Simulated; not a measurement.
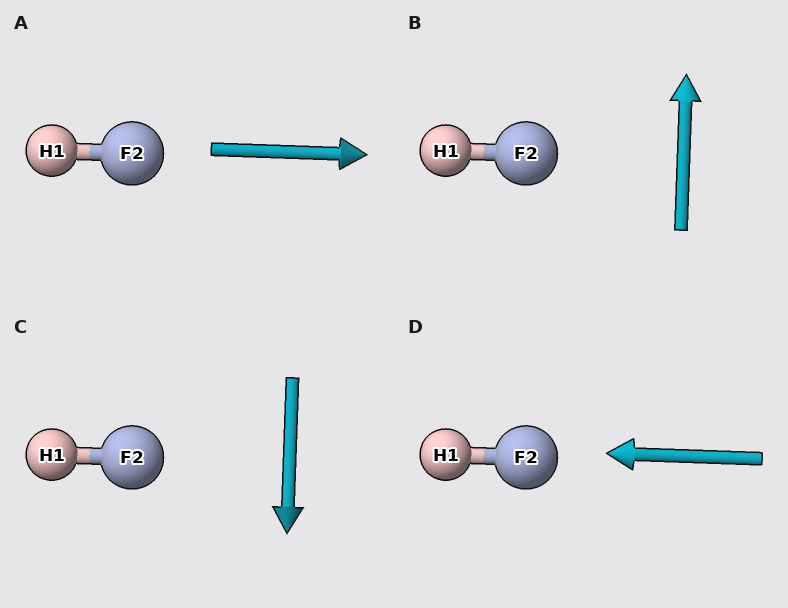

The same molecule four times, each with an arrow. The geometry was computed by an optimisation with PBE0-D4/def2-TZVP. Properties computed with RKS PBE0-D4/def2-TZVP.

Question: Which arrow points along the dipole moment, from the negative to the positive end?

Answer: D. The dipole moment is 1.93 D; it points from the side of F2 to the side of H1 (the outermost atoms at the two ends).

The PBE0-D4/def2-TZVP relaxation behind this (2 atoms in its input) took 0.9 s (wall time) on 2 threads of Arm Neoverse V1. The host was shared, and the program was a development build.
